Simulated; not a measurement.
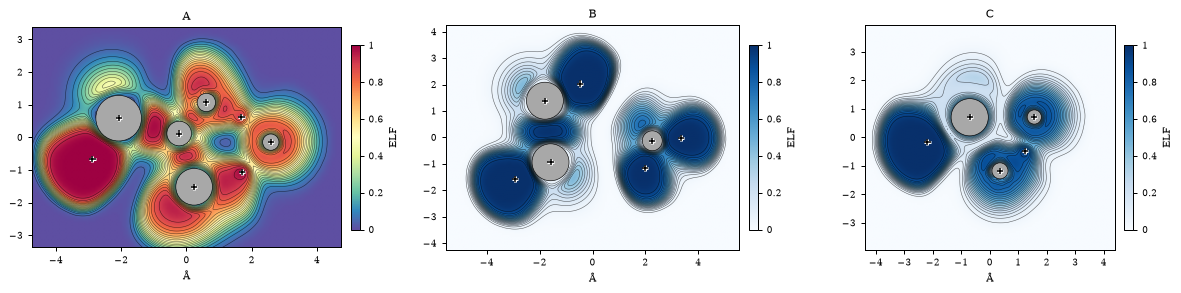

The electron localisation function of 3 systems, each on a plane through atoms (crosses mark nuclei in the plane; grey discs cover the cores).

These are results of RKS PBE0-D4/def2-TZVPP, not measurements.

System 1: FH$_{5}$OSn, the plane of atoms O2, Sn1 and F7. A transition-state structure; geometry: PBE0-D4/def2-TZVP; core potentials replace the inner electrons of Sn.

```xyz
8

Sn   -0.0680   -0.7168    0.4827
O     0.7655    0.8615   -0.7371
H    -1.5395   -1.3700   -0.0608
H     1.1948   -1.7625   -0.0577
H     0.1642   -0.3541    2.1196
H    -0.1760    1.3654   -0.4026
F    -1.1593    1.2672    0.3399
H     0.8183    0.7095   -1.6840
```

System 2: H$_{6}$Si$_{2}$···CH$_{4}$, the plane of atoms Si2, Si1 and H3. The reactant side of a reaction path; geometry: PBE0-D4/def2-TZVP.

| atom | x (Å) | y (Å) | z (Å) |
| --- | --- | --- | --- |
| Si | 0.5695 | 1.1006 | 1.6720 |
| Si | 1.4231 | -0.8054 | 0.6196 |
| H | -0.6300 | 1.6066 | 0.9533 |
| H | 0.1844 | 0.7816 | 3.0733 |
| H | 1.5979 | 2.1755 | 1.6962 |
| H | -0.8360 | -0.9369 | -2.1790 |
| C | -1.5977 | -0.2366 | -1.8374 |
| H | 2.6257 | -1.2895 | 1.3503 |
| H | 0.4078 | -1.8920 | 0.6048 |
| H | 1.8128 | -0.4951 | -0.7818 |
| H | -2.4142 | -0.2078 | -2.5585 |
| H | -1.1622 | 0.7579 | -1.7431 |
| H | -1.9809 | -0.5590 | -0.8696 |

System 3: CH$_{5}$OSSi···F, the plane of atoms S2, C3 and O5. A transition-state structure; geometry: PBE0-D4/def2-TZVP.

```yaml
atoms:
  - { symbol: H, position_ang: [1.3952, 1.2898, -1.3847] }
  - { symbol: S, position_ang: [1.6753, 0.0126, -0.5977] }
  - { symbol: C, position_ang: [0.0671, 0.0444, -0.0610] }
  - { symbol: Si, position_ang: [-0.5724, -1.3180, 1.1192] }
  - { symbol: O, position_ang: [-0.7565, 0.9427, -0.3994] }
  - { symbol: H, position_ang: [-0.2192, 1.6929, -1.1064] }
  - { symbol: F, position_ang: [0.6120, 2.2262, -1.7637] }
  - { symbol: H, position_ang: [-0.9740, -0.6466, 2.3779] }
  - { symbol: H, position_ang: [0.5152, -2.2945, 1.3498] }
  - { symbol: H, position_ang: [-1.7428, -1.9496, 0.4660] }
```

Match each panel to its system.

Panel A is system 3, CH$_{5}$OSSi···F: the plane holds H, S, C, Si, O and F. F7···H6 (1.19 Å): the ELF peaks at about 0.85 between the atoms. Panel B is system 2, H$_{6}$Si$_{2}$···CH$_{4}$: the plane holds Si, H and C. C7···Si2 (3.94 Å): the ELF dips to about 0 between them: a non-bonded, intermolecular contact. Panel C is system 1, FH$_{5}$OSn: the plane holds Sn, O, H and F. Sn–O (2.16 Å): the ELF peaks at about 0.85 in the valence shell of O, 0.6 Å from its nucleus, and drops to about 0.15 between the two atoms.

Run times: 3 timed runs behind this (PBE0-D4/def2-TZVPP; inputs of 8 to 13 atoms) took 1.9 to 3.6 s of wall time each, on 4 threads of various AMD EPYC, Arm Neoverse and Intel Xeon processors. Launch command: `dft run in.yaml --threads 4 --pin off --events-out ev --progress --plain --max-ram 9574MiB`. The hosts were shared with other jobs. The program was a development build.
